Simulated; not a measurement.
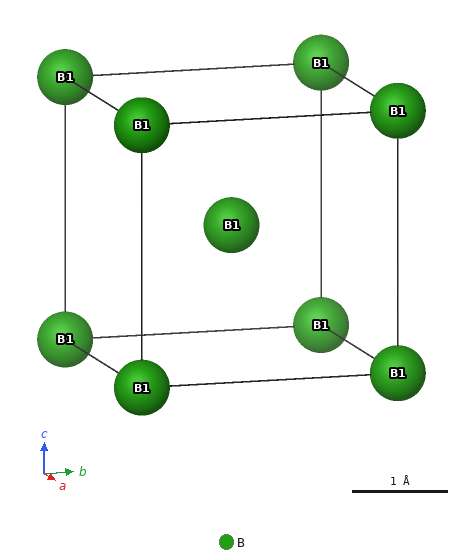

Figure 1. The input geometry (ball-and-stick view of the cell 2 times as large as that of the calculation, set on its symmetry axes, seen slightly off an axis; atoms are numbered from 1 in the order of the input).

B: geometry relaxation (part 1 of 2)

B (Im-3m, 1 atom in the cell), computed with DFT, PBE, PAW with the program's earlier generated frozen-core files (soft_1), scalar-relativistic, PAW set soft_1, no spin polarisation.

The structure was built on a prototype by a generator; it need not be a known phase. It belongs to a series of runs on one base structure; here: cell and atoms relaxed from a first guess. Figures and captions count atoms from 1; the log counts them from 0 in places.

**What the program printed**
```
Engine: dft, aarch64-unknown-linux-gnu
Pseudopotentials: kind: paw
Pseudopotential: B, paw, valence charge 3, recommended cutoff 420 eV (normal), [file]
Functional definition: PBE
  parameter kappa = 0.804
  parameter beta = 0.06672455060314922
  exchange = pbe_x(kappa = kappa, mu = beta*pi^2/3)
  correlation = pbe_c(beta = beta)
Crystal: 1 atoms, lattice volume = 11.124 Å³
Basis set: ecut = 420 eV, 225 PW (Γ), exchange–correlation on 36×36×36 points (8 copies of the dense FFT grid, shifted against one another)
Bands: 6, of which v1, the nominal top of the filled ones, is band 2 counted from 1 (1 counted from 0)
Symmetry: 48 space group operations
Space group: Im-3m (ITA 229), of the structure as read, at distance tolerance 2.2e-5 Å
k-points: 195 of 5832
Non-local potential: B, projectors of the file, l = 0: 2, l = 1: 2, l = 2: 1
PAW form: soft (Blöchl's): semilocal exchange-correlation on the pseudo side does not see the compensation charge
PAW one-centre angular grid: B, 110 points (default); XC on 64 Gauss nodes
Initial density: superposition of atomic densities (chi_scale 0.1, normalization cell)
Initial wavefunctions: pseudopotential atomic-orbital guess
Functional: x = pbe(κ = 0.804, μ = 0.2195149727645171), c = pbe(β = 0.06672455060314922)
SCF iter   1: F=—  HF=-153.261117 eV  |F-HF|=—  |Δ(HF+E_count)|=         —  Δρ=1.83e-2  dr2=2.99e-2  ethr=3.10e-3  ⟨swp⟩=4.3  Hψ=8431  notcnv=0
preconditioner: auto → none  [metal: Δε(μ)=0.055 eV  Ē_g=15.719 eV  σ=0.080 eV  W_gap=0.17  n_scr=0 (ndim 8)  ℏωp=19.3 eV  f_vac=0.000  D(μ)=0.34/eV (n_scr^D=0)]
SCF iter   2: F=—  HF=-153.256213 eV  |F-HF|=—  |Δ(HF+E_count)|=   4.90e-3  Δρ=8.64e-3  dr2=6.52e-3  ethr=9.96e-4  ⟨swp⟩=2.0  Hψ=3344  notcnv=0  defer=16
SCF iter   3: F=—  HF=-153.255366 eV  |F-HF|=—  |Δ(HF+E_count)|=   8.47e-4  Δρ=5.41e-4  dr2=2.39e-5  ethr=2.17e-4  ⟨swp⟩=2.9  Hψ=2087  notcnv=0  defer=27
SCF iter   4: F=—  HF=-153.255360 eV  |F-HF|=—  |Δ(HF+E_count)|=   5.62e-6  Δρ=1.49e-4  dr2=2.01e-6  ethr=7.96e-7  ⟨swp⟩=2.2  Hψ=1427  notcnv=0  defer=27
SCF iter   5: F=-153.255360 eV  HF=-153.255360 eV  |F-HF|=1.75e-8  |Δ(HF+E_count)|=   3.45e-7  Δρ=2.90e-5  dr2=7.58e-8  ethr=3.33e-9  ⟨swp⟩=2.9  Hψ=3393  notcnv=0
SCF 1 converged in 5 iterations: F = -153.255360 eV  dr2 = 7.58e-8
  greatest PAW one-centre occupation: 0.544 electrons in one spin orbital (limit 2), on the B atom at site 0 (counted from 0), in its partial waves of l = 0
relax step   1: F+E_penalty+E_count = -153.25535972 eV  Δ(F+E_penalty+E_count) = +0.000e0 eV  max|allowed force component| = 0.000e0 eV/Å  Δτ_max = 0.0000 Å  P = -35.978 GPa  Ω = 11.124 Å³  (5 SCF iters, dr2 threshold 1.00e-7 eV, accepted)
Crystal: 1 atoms, lattice volume = 9.575 Å³
Basis set: ecut = 420 eV, 177 PW (Γ), exchange–correlation on 36×36×36 points (8 copies of the dense FFT grid, shifted against one another)
Initial density: handed on by an earlier stage of this run
Initial wavefunctions: those handed on with the density
iter 1 solved again at ethr=2.42e-6 eV; its pass at ethr=3.10e-3 eV (dr2=7.26e-5 eV) is discarded
SCF iter   1: F=—  HF=-153.612856 eV  |F-HF|=—  |Δ(HF+E_count)|=         —  Δρ=1.65e-3  dr2=8.11e-5  ethr=2.42e-6  ⟨swp⟩=1.0  Hψ=11241  notcnv=0
preconditioner: auto → none  [metal: Δε(μ)=0.025 eV  Ē_g=17.301 eV  σ=0.080 eV  W_gap=0.08  n_scr=0 (ndim 8)  ℏωp=20.8 eV  f_vac=0.000  D(μ)=0.29/eV (n_scr^D=0)]
SCF iter   2: F=—  HF=-153.612857 eV  |F-HF|=—  |Δ(HF+E_count)|=   1.47e-6  Δρ=7.97e-4  dr2=1.56e-5  ethr=2.42e-6  ⟨swp⟩=2.0  Hψ=1455  notcnv=0
SCF iter   3: F=—  HF=-153.612868 eV  |F-HF|=—  |Δ(HF+E_count)|=   1.04e-5  Δρ=4.68e-5  dr2=1.15e-7  ethr=5.18e-7  ⟨swp⟩=2.0  Hψ=1462  notcnv=0
SCF iter   4: F=-153.612868 eV  HF=-153.612868 eV  |F-HF|=1.00e-10  |Δ(HF+E_count)|=   5.24e-8  Δρ=1.75e-6  dr2=9.78e-11  ethr=3.33e-9  ⟨swp⟩=3.0  Hψ=2360  notcnv=0
SCF 2 converged in 4 iterations: F = -153.612868 eV  dr2 = 9.78e-11
  greatest PAW one-centre occupation: 0.527 electrons in one spin orbital (limit 2), on the B atom at site 0 (counted from 0), in its partial waves of l = 0
relax step   2: F+E_penalty+E_count = -153.61286778 eV  Δ(F+E_penalty+E_count) = -3.575e-1 eV  max|allowed force component| = 0.000e0 eV/Å  Δτ_max = 0.0000 Å  P = -37.301 GPa  Ω = 9.575 Å³  energy of the carried Pulay correction = +8.750e-4 eV  (4 SCF iters, dr2 threshold 1.00e-7 eV, accepted)
Crystal: 1 atoms, lattice volume = 8.177 Å³
Basis set: ecut = 420 eV, 141 PW (Γ), exchange–correlation on 36×36×36 points (8 copies of the dense FFT grid, shifted against one another)
iter 1 solved again at ethr=7.27e-6 eV; its pass at ethr=3.10e-3 eV (dr2=2.18e-4 eV) is discarded
SCF iter   1: F=—  HF=-153.927572 eV  |F-HF|=—  |Δ(HF+E_count)|=         —  Δρ=2.47e-3  dr2=2.38e-4  ethr=7.27e-6  ⟨swp⟩=1.0  Hψ=11297  notcnv=0
preconditioner: auto → none  [metal: Δε(μ)=0.014 eV  Ē_g=19.236 eV  σ=0.080 eV  W_gap=0.04  n_scr=0 (ndim 8)  ℏωp=22.5 eV  f_vac=0.000  D(μ)=0.36/eV (n_scr^D=0)]
SCF iter   2: F=—  HF=-153.927477 eV  |F-HF|=—  |Δ(HF+E_count)|=   9.48e-5  Δρ=1.10e-3  dr2=4.09e-5  ethr=7.27e-6  ⟨swp⟩=1.5  Hψ=1261  notcnv=0
SCF iter   3: F=—  HF=-153.927466 eV  |F-HF|=—  |Δ(HF+E_count)|=   1.11e-5  Δρ=5.82e-5  dr2=1.14e-7  ethr=1.36e-6  ⟨swp⟩=2.2  Hψ=1455  notcnv=0
SCF iter   4: F=-153.927466 eV  HF=-153.927466 eV  |F-HF|=3.94e-11  |Δ(HF+E_count)|=   1.21e-7  Δρ=1.93e-6  dr2=1.33e-10  ethr=3.33e-9  ⟨swp⟩=3.1  Hψ=2377  notcnv=0
SCF 3 converged in 4 iterations: F = -153.927466 eV  dr2 = 1.33e-10
  greatest PAW one-centre occupation: 0.512 electrons in one spin orbital (limit 2), on the B atom at site 0 (counted from 0), in its partial waves of l = 0
relax step   3: F+E_penalty+E_count = -153.92746596 eV  Δ(F+E_penalty+E_count) = -3.146e-1 eV  max|allowed force component| = 0.000e0 eV/Å  Δτ_max = 0.0000 Å  P = -33.640 GPa  Ω = 8.177 Å³  energy of the carried Pulay correction = +1.786e-3 eV  (4 SCF iters, dr2 threshold 1.00e-7 eV, accepted)
Crystal: 1 atoms, lattice volume = 6.922 Å³
iter 1 solved again at ethr=1.62e-5 eV; its pass at ethr=3.10e-3 eV (dr2=4.85e-4 eV) is discarded
SCF iter   1: F=—  HF=-154.149433 eV  |F-HF|=—  |Δ(HF+E_count)|=         —  Δρ=3.84e-3  dr2=5.16e-4  ethr=1.62e-5  ⟨swp⟩=1.0  Hψ=11365  notcnv=0
preconditioner: auto → none  [metal: Δε(μ)=0.072 eV  Ē_g=21.598 eV  σ=0.080 eV  W_gap=0.22  n_scr=0 (ndim 8)  ℏωp=24.4 eV  f_vac=0.000  D(μ)=0.31/eV (n_scr^D=0)]
SCF iter   2: F=—  HF=-154.149251 eV  |F-HF|=—  |Δ(HF+E_count)|=   1.82e-4  Δρ=1.72e-3  dr2=9.55e-5  ethr=1.62e-5  ⟨swp⟩=1.0  Hψ=1170  notcnv=0
SCF iter   3: F=—  HF=-154.149228 eV  |F-HF|=—  |Δ(HF+E_count)|=   2.35e-5  Δρ=6.09e-5  dr2=6.69e-8  ethr=3.18e-6  ⟨swp⟩=2.0  Hψ=1427  notcnv=0
SCF iter   4: F=-154.149228 eV  HF=-154.149228 eV  |F-HF|=1.24e-10  |Δ(HF+E_count)|=   3.26e-7  Δρ=3.03e-6  dr2=3.75e-10  ethr=2.23e-9  ⟨swp⟩=3.2  Hψ=2400  notcnv=0
SCF 4 converged in 4 iterations: F = -154.149228 eV  dr2 = 3.75e-10
  greatest PAW one-centre occupation: 0.503 electrons in one spin orbital (limit 2), on the B atom at site 0 (counted from 0), in its partial waves of l = 0
relax step   4: F+E_penalty+E_count = -154.14922817 eV  Δ(F+E_penalty+E_count) = -2.218e-1 eV  max|allowed force component| = 0.000e0 eV/Å  Δτ_max = 0.0000 Å  P = -20.120 GPa  Ω = 6.922 Å³  energy of the carried Pulay correction = +2.724e-3 eV  (4 SCF iters, dr2 threshold 1.00e-7 eV, accepted)
Crystal: 1 atoms, lattice volume = 6.051 Å³
Basis set: ecut = 420 eV, 135 PW (Γ), exchange–correlation on 36×36×36 points (8 copies of the dense FFT grid, shifted against one another)
iter 1 solved again at ethr=1.68e-5 eV; its pass at ethr=3.10e-3 eV (dr2=5.05e-4 eV) is discarded
SCF iter   1: F=—  HF=-154.204019 eV  |F-HF|=—  |Δ(HF+E_count)|=         —  Δρ=4.30e-3  dr2=5.24e-4  ethr=1.68e-5  ⟨swp⟩=1.0  Hψ=11124  notcnv=0
preconditioner: auto → none  [metal: Δε(μ)=0.088 eV  Ē_g=23.747 eV  σ=0.080 eV  W_gap=0.27  n_scr=0 (ndim 8)  ℏωp=26.1 eV  f_vac=0.000  D(μ)=0.22/eV (n_scr^D=0)]
SCF iter   2: F=—  HF=-154.203883 eV  |F-HF|=—  |Δ(HF+E_count)|=   1.36e-4  Δρ=1.98e-3  dr2=1.05e-4  ethr=1.68e-5  ⟨swp⟩=1.0  Hψ=1170  notcnv=0
SCF iter   3: F=—  HF=-154.203868 eV  |F-HF|=—  |Δ(HF+E_count)|=   1.57e-5  Δρ=5.80e-5  dr2=4.14e-8  ethr=3.48e-6  ⟨swp⟩=1.8  Hψ=1362  notcnv=0
SCF iter   4: F=—  HF=-154.203868 eV  |F-HF|=—  |Δ(HF+E_count)|=   3.41e-8  Δρ=1.77e-6  dr2=8.16e-11  ethr=1.38e-9  ⟨swp⟩=3.3  Hψ=2427  notcnv=0
SCF iter   5: F=-154.203868 eV  HF=-154.203868 eV  |F-HF|=1.99e-13  |Δ(HF+E_count)|=  3.01e-12  Δρ=7.62e-8  dr2=6.03e-14  ethr=2.72e-12  ⟨swp⟩=1.0  Hψ=3227  notcnv=0
SCF 5 converged in 5 iterations: F = -154.203868 eV  dr2 = 6.03e-14
  greatest PAW one-centre occupation: 0.506 electrons in one spin orbital (limit 2), on the B atom at site 0 (counted from 0), in its partial waves of l = 0
relax step   5: F+E_penalty+E_count = -154.20386777 eV  Δ(F+E_penalty+E_count) = -5.464e-2 eV  max|allowed force component| = 0.000e0 eV/Å  Δτ_max = 0.0000 Å  P = +3.710 GPa  Ω = 6.051 Å³  energy of the carried Pulay correction = +3.454e-3 eV  (5 SCF iters, dr2 threshold 1.00e-7 eV, accepted)
Crystal: 1 atoms, lattice volume = 6.152 Å³
iter 1 solved again at ethr=3.69e-7 eV; its pass at ethr=3.10e-3 eV (dr2=1.11e-5 eV) is discarded
SCF iter   1: F=—  HF=-154.204858 eV  |F-HF|=—  |Δ(HF+E_count)|=         —  Δρ=6.18e-4  dr2=1.09e-5  ethr=3.69e-7  ⟨swp⟩=1.7  Hψ=10287  notcnv=0
preconditioner: auto → none  [metal: Δε(μ)=0.063 eV  Ē_g=23.474 eV  σ=0.080 eV  W_gap=0.19  n_scr=0 (ndim 8)  ℏωp=25.9 eV  f_vac=0.000  D(μ)=0.23/eV (n_scr^D=0)]
SCF iter   2: F=—  HF=-154.204856 eV  |F-HF|=—  |Δ(HF+E_count)|=   1.96e-6  Δρ=2.88e-4  dr2=2.25e-6  ethr=3.65e-7  ⟨swp⟩=1.0  Hψ=1170  notcnv=0
SCF iter   3: F=-154.204856 eV  HF=-154.204856 eV  |F-HF|=2.04e-9  |Δ(HF+E_count)|=   3.95e-7  Δρ=9.00e-6  dr2=1.02e-9  ethr=3.33e-9  ⟨swp⟩=2.4  Hψ=3508  notcnv=0
SCF 6 converged in 3 iterations: F = -154.204856 eV  dr2 = 1.02e-9
  greatest PAW one-centre occupation: 0.505 electrons in one spin orbital (limit 2), on the B atom at site 0 (counted from 0), in its partial waves of l = 0
relax step   6: F+E_penalty+E_count = -154.20485609 eV  Δ(F+E_penalty+E_count) = -9.883e-4 eV  max|allowed force component| = 0.000e0 eV/Å  Δτ_max = 0.0000 Å  P = -0.219 GPa  Ω = 6.152 Å³  energy of the carried Pulay correction = +3.366e-3 eV  (3 SCF iters, dr2 threshold 1.00e-7 eV, accepted)
Crystal: 1 atoms, lattice volume = 6.146 Å³
iter 1 solved again at ethr=1.29e-9 eV; its pass at ethr=3.10e-3 eV (dr2=3.86e-8 eV) is discarded
SCF iter   1: F=—  HF=-154.204865 eV  |F-HF|=—  |Δ(HF+E_count)|=         —  Δρ=3.35e-5  dr2=3.83e-8  ethr=1.29e-9  ⟨swp⟩=1.7  Hψ=9977  notcnv=0
preconditioner: auto → none  [metal: Δε(μ)=0.065 eV  Ē_g=23.489 eV  σ=0.080 eV  W_gap=0.20  n_scr=0 (ndim 8)  ℏωp=25.9 eV  f_vac=0.000  D(μ)=0.23/eV (n_scr^D=0)]
SCF iter   2: F=-154.204865 eV  HF=-154.204865 eV  |F-HF|=4.03e-9  |Δ(HF+E_count)|=   2.17e-7  Δρ=1.50e-5  dr2=7.56e-9  ethr=1.28e-9  ⟨swp⟩=3.0  Hψ=2345  notcnv=0
SCF 7 converged in 2 iterations: F = -154.204865 eV  dr2 = 7.56e-9
relax step   7: F+E_penalty+E_count = -154.20486515 eV  Δ(F+E_penalty+E_count) = -9.061e-6 eV  max|allowed force component| = 0.000e0 eV/Å  Δτ_max = 0.0000 Å  P = -0.001 GPa  Ω = 6.146 Å³  energy of the carried Pulay correction = +3.371e-3 eV  (2 SCF iters, dr2 threshold 1.00e-7 eV, accepted)
Basis set: ecut = 420 eV, 135 PW (Γ), exchange–correlation on 30×30×30 points (8 copies of the dense FFT grid, shifted against one another)
Initial wavefunctions: pseudopotential atomic-orbital guess (no wavefunctions were taken with the density)
iter 1 solved again at ethr=2.70e-8 eV; its pass at ethr=3.10e-3 eV (dr2=8.09e-7 eV) is discarded
```

Time and hardware: the run behind this took 8.8 s of wall time on one thread of Arm Neoverse V1, with a peak memory of 0.26 GiB. The command was `dft run input.yaml --threads 1 --pin off --max-ram 2048MiB --backend cpu --events-out ev --progress --plain --runs-dir out`. The host was shared, so the time is rough. The program was a development build.
